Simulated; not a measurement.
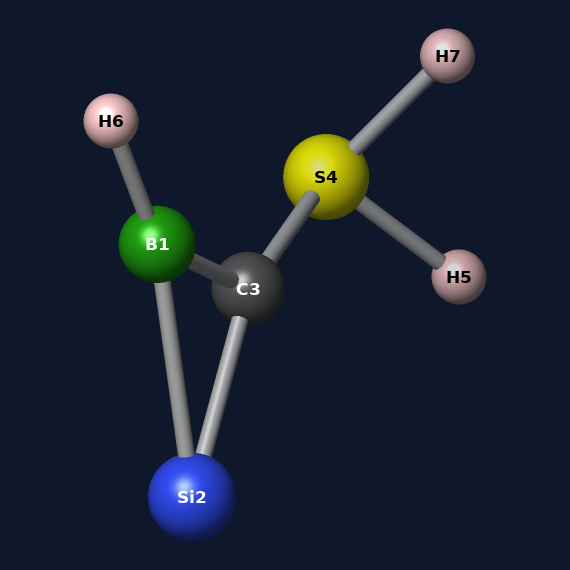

The atoms are numbered. The geometry was computed by an optimisation with PBE-D4/def2-SVP. No frequency run is at hand to confirm it as a minimum.

List the bonds and their lengths.

```csv
bond,length (Å)
B1–Si2,2.001
B1–C3,1.467
B1–H6,1.210
Si2–C3,1.822
C3–S4,1.747
S4–H5,1.398
S4–H7,1.383
```

Cost: the run behind this (7 atoms in its input) took 29 s of wall time on 2 threads of Arm Neoverse V2. The host was shared, so the time is rough. The program was a development build.
